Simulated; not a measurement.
# ClH7N2Si2: molecular dynamics, part 3 of 3

The plan is to follow the molecule's vibrations and see whether its bonds hold. The start is relaxed first. Runs: 100 steps of 0.5 fs under a Nosé-Hoover thermostat at 2000 K; 100 steps of 0.5 fs at constant energy, with velocities drawn for 700 K; 100 steps of 1 fs at constant energy, with velocities drawn for 100 K. SMILES of the start: N[Si](N)([SiH3])Cl.

RKS PBE/def2-SVP. The steps go on from the part before.

### 13 What the atoms did

One step in 4; energies are changes from step 0:

```
time (fs)  T (K)  potential energy change (meV/atom)  total energy change (meV/atom)
      0.0    100                                 0.0                            0.00
      4.0    167                                -7.7                           -0.49
      8.0    306                               -23.5                           -1.27
     12.0    383                               -32.0                           -1.45
     16.0    343                               -27.6                           -1.33
     20.0    231                               -15.2                           -1.08
     24.0    232                               -14.6                           -0.38
     28.0    386                               -31.2                           -0.41
     32.0    293                               -21.3                           -0.48
     36.0    329                               -26.0                           -1.34
     40.0    270                               -19.6                           -1.24
     44.0    303                               -23.0                           -1.14
     48.0    399                               -33.2                           -0.98
     52.0    405                               -33.4                           -0.52
     56.0    309                               -22.7                           -0.17
     60.0    302                               -22.5                           -0.70
     64.0    375                               -31.0                           -1.40
     68.0    497                               -44.3                           -1.56
     72.0    492                               -43.2                           -1.00
     76.0    413                               -34.5                           -0.74
     80.0    271                               -18.7                           -0.30
     84.0    371                               -29.8                           -0.55
     88.0    428                               -36.2                           -0.86
     92.0    474                               -41.8                           -1.50
     96.0    364                               -29.9                           -1.38
    100.0    244                               -16.3                           -0.72
```

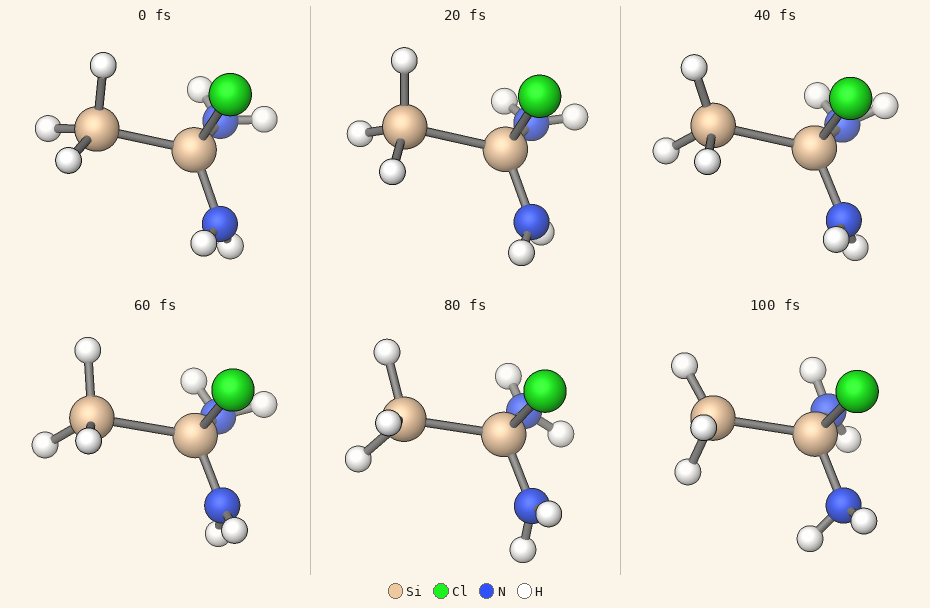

Six frames of the run, seen from a chosen angle. Sticks join atoms within a bonding distance in each frame.

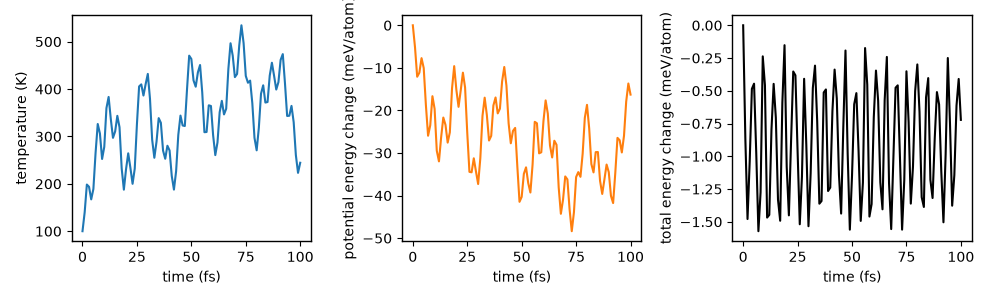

Time series of the run, each on its own scale.

### 14 Snapshots as a file

Extended XYZ, with forces in eV/Å:

```xyz
12
time_fs=12.0 T=383 dE=-0.3836
Si    0.007   -0.172   -0.188    0.159    0.546    0.600
Cl   -0.314   -0.030    1.915   -0.208   -0.419    0.129
N     1.707   -0.190   -0.437    0.230   -0.210   -0.318
H     2.302   -0.931   -0.035   -0.191    0.446   -0.158
H     2.209    0.617   -0.805    0.138   -0.055    0.117
Si   -1.141    1.825   -0.595    0.134    0.267   -0.299
H    -2.634    1.643   -0.673    0.023   -0.127    0.116
H    -0.755    2.643    0.582   -0.091    0.298    0.264
H    -0.758    2.650   -1.786    0.060   -0.036   -0.304
N    -0.585   -1.643   -0.804   -0.238   -1.829   -1.662
H    -1.554   -1.926   -1.016    0.090    0.465    0.610
H    -0.033   -2.112   -1.566   -0.106    0.652    0.906
12
time_fs=25.0 T=326 dE=-0.3034
Si    0.046   -0.167   -0.187   -2.031    0.414    0.681
Cl   -0.333   -0.051    1.900   -0.094   -0.275    0.393
N     1.700   -0.218   -0.463    1.791   -0.135   -0.434
H     2.340   -0.851    0.045   -0.301    0.324   -0.217
H     2.181    0.592   -0.865    0.025   -0.138    0.136
Si   -1.150    1.884   -0.582    0.433   -1.625   -0.655
H    -2.548    1.332   -0.587   -0.159    0.299    0.083
H    -0.855    2.870    0.442    0.034    0.612    0.713
H    -0.821    2.457   -1.903   -0.079    0.339   -0.556
N    -0.595   -1.676   -0.774    0.246   -0.139   -0.604
H    -1.595   -1.998   -0.861    1.448    0.382   -0.027
H     0.129   -2.042   -1.447   -1.314   -0.056    0.487
12
time_fs=38.0 T=253 dE=-0.2034
Si    0.009   -0.142   -0.156    2.371   -0.438   -0.908
Cl   -0.356   -0.084    1.901   -0.107   -0.186    0.540
N     1.802   -0.241   -0.547   -2.160    0.538   -0.374
H     2.361   -0.710    0.143    0.434   -0.628    0.748
H     2.304    0.607   -0.808   -0.105    0.354   -0.040
Si   -1.131    1.908   -0.598   -0.906   -1.061   -0.521
H    -2.564    1.427   -0.383    0.147   -0.035   -0.087
H    -1.098    3.052    0.323    0.530    0.434    0.459
H    -1.127    2.379   -2.014    0.182    0.152   -0.248
N    -0.556   -1.685   -0.753    0.565    2.386    1.671
H    -1.504   -1.885   -0.605   -2.093   -0.637    0.319
H    -0.160   -2.246   -1.450    1.143   -0.881   -1.559
12
time_fs=50.0 T=463 dE=-0.4836
Si    0.066   -0.130   -0.161    0.016    0.293   -0.046
Cl   -0.381   -0.122    1.922    0.160    0.011    0.016
N     1.778   -0.234   -0.603   -0.242   -0.142    1.158
H     2.255   -0.703    0.212   -0.165    0.269   -0.849
H     2.194    0.698   -0.679    0.211    0.160   -0.050
Si   -1.140    1.905   -0.631   -0.089    0.374   -0.101
H    -2.557    1.515   -0.250    0.139    0.039   -0.017
H    -0.775    3.133    0.253   -0.011   -0.681   -0.409
H    -1.235    2.399   -2.087    0.177   -0.213    0.430
N    -0.564   -1.633   -0.694   -0.905   -1.140   -0.596
H    -1.503   -2.008   -0.397    1.140    0.470   -0.402
H    -0.174   -2.115   -1.540   -0.429    0.562    0.866
12
time_fs=62.0 T=287 dE=-0.2489
Si    0.116   -0.108   -0.167   -3.087    0.227    1.328
Cl   -0.400   -0.160    1.944    0.335    0.211   -0.273
N     1.728   -0.187   -0.613    2.543    0.341    0.367
H     2.324   -0.834   -0.031   -0.581    0.539   -0.716
H     2.185    0.749   -0.621   -0.046   -0.539   -0.112
Si   -1.151    1.891   -0.668    1.688   -0.004   -0.044
H    -2.514    1.621   -0.110   -0.060    0.206    0.011
H    -0.278    2.934    0.094   -0.804   -0.228   -0.284
H    -1.166    2.326   -2.141   -0.167   -0.150    0.446
N    -0.593   -1.590   -0.641   -0.473   -1.792   -1.447
H    -1.402   -2.168   -0.252    1.455    1.217   -0.704
H    -0.259   -1.864   -1.616   -0.802   -0.026    1.428
12
time_fs=75.0 T=428 dE=-0.4279
Si    0.052   -0.080   -0.122    1.589   -0.607   -0.571
Cl   -0.408   -0.193    1.958    0.183    0.089   -0.113
N     1.791   -0.092   -0.620   -2.423    0.877    0.307
H     2.295   -0.957   -0.588    0.434   -0.882    0.116
H     2.400    0.719   -0.680    0.005    0.222    0.107
Si   -1.105    1.854   -0.702    0.463    0.776    0.254
H    -2.427    1.950   -0.013   -0.228   -0.247    0.001
H    -0.309    2.983   -0.062   -0.048   -0.019   -0.220
H    -1.284    2.166   -2.164    0.045   -0.103   -0.031
N    -0.592   -1.592   -0.659    1.546    1.432    0.453
H    -1.253   -2.007   -0.081   -1.768   -1.092    1.732
H    -0.651   -1.985   -1.555    0.203   -0.445   -2.034
12
time_fs=88.0 T=428 dE=-0.4345
Si    0.045   -0.079   -0.097    0.513   -0.305   -0.458
Cl   -0.406   -0.222    1.968    0.239   -0.032    0.129
N     1.714    0.003   -0.598   -0.405   -1.376   -0.410
H     2.052   -0.880   -1.044   -0.089    0.704    0.534
H     2.413    0.740   -0.603   -0.099    0.270    0.107
Si   -1.046    1.853   -0.725   -0.773   -0.015    0.104
H    -2.379    1.964   -0.043   -0.117   -0.108    0.089
H    -0.373    3.119   -0.421    0.552    0.569    0.172
H    -1.350    1.858   -2.175    0.015   -0.045   -0.534
N    -0.591   -1.619   -0.661   -0.606   -0.106    0.332
H    -1.196   -1.990    0.133    0.564    0.137   -1.575
H    -0.893   -1.838   -1.653    0.206    0.307    1.511
12
time_fs=100.0 T=244 dE=-0.1954
Si    0.053   -0.096   -0.086   -2.585    0.171    1.492
Cl   -0.394   -0.249    1.981    0.351    0.067    0.335
N     1.610    0.040   -0.591    3.015    0.497   -0.793
H     2.040   -0.681   -1.193    0.115    0.339    0.523
H     2.166    0.906   -0.412   -0.359   -0.927   -0.417
Si   -1.016    1.879   -0.753   -0.634   -1.083   -0.125
H    -2.361    1.865   -0.061    0.088    0.440   -0.059
H    -0.243    3.135   -0.747    0.175    0.482    0.247
H    -1.271    1.556   -2.198   -0.133    0.158   -0.269
N    -0.572   -1.614   -0.634   -2.108   -0.992   -1.780
H    -1.246   -2.207   -0.064    1.125    1.122   -0.371
H    -1.080   -1.509   -1.575    0.951   -0.275    1.217
```

Reading of run 3. The temperature starts at 100 K and averages 385 K in the second half, where it ranges from 223 to 535 K; the start was no minimum (force components up to 2.9 eV/Å), and the potential energy that it sheds (32 meV/atom) turns into motion, which in so few atoms is no thermal temperature. The total energy strays from its start by at most 1.57 meV/atom, 4.3 % of the mean kinetic energy, fair for a step of 1 fs. No bond forms or breaks.

### 15 Outcome

This closing draws on all 3 parts.

```
                                     quantity                                     value
                      relaxation of the start                  13 moves, 0.776 eV lower
                                run 1: length                       100 steps of 0.5 fs
      run 1: temperature, first and last step                            2000 and 468 K
              run 1: temperature, second half            mean 717 K, from 468 to 1024 K
         run 1: potential energy, second half  +144 meV/atom from this run's first step
run 1: largest change of the conserved energy                             0.37 meV/atom
                run 1: bonds formed or broken                                         0
                                run 2: length                       100 steps of 0.5 fs
      run 2: temperature, first and last step                              700 and 97 K
              run 2: temperature, second half              mean 317 K, from 97 to 455 K
         run 2: potential energy, second half   +41 meV/atom from this run's first step
    run 2: largest change of the total energy                             0.43 meV/atom
                run 2: bonds formed or broken                                         0
                                run 3: length                         100 steps of 1 fs
      run 3: temperature, first and last step                             100 and 244 K
              run 3: temperature, second half             mean 385 K, from 223 to 535 K
         run 3: potential energy, second half   -32 meV/atom from this run's first step
    run 3: largest change of the total energy                             1.57 meV/atom
                run 3: bonds formed or broken                                         0
```

What this shows: Mean temperatures of the second halves: 717 K, 317 K, 385 K. No bond formed or broke in any run. Averages from a run of 100 fs with 12 atoms are rough. The nuclei move classically, without zero-point motion, which matters most for hydrogen.

Wall times with 12 atoms in the input: PBE/def2-SVP relaxation, 62 s; PBE/def2-SVP dynamics (3 runs), 6.6 to 7 min each. They ran on 2 threads of Intel Xeon Platinum 8259CL (Skylake/Cascade Lake). Launch command: `dft run input.yaml --threads 2 --pin off --max-ram 3072MiB --backend cpu --events-out ev --progress --plain --runs-dir out`. This isn't a like-for-like benchmark. The hosts were shared with other jobs. The program was a development build.
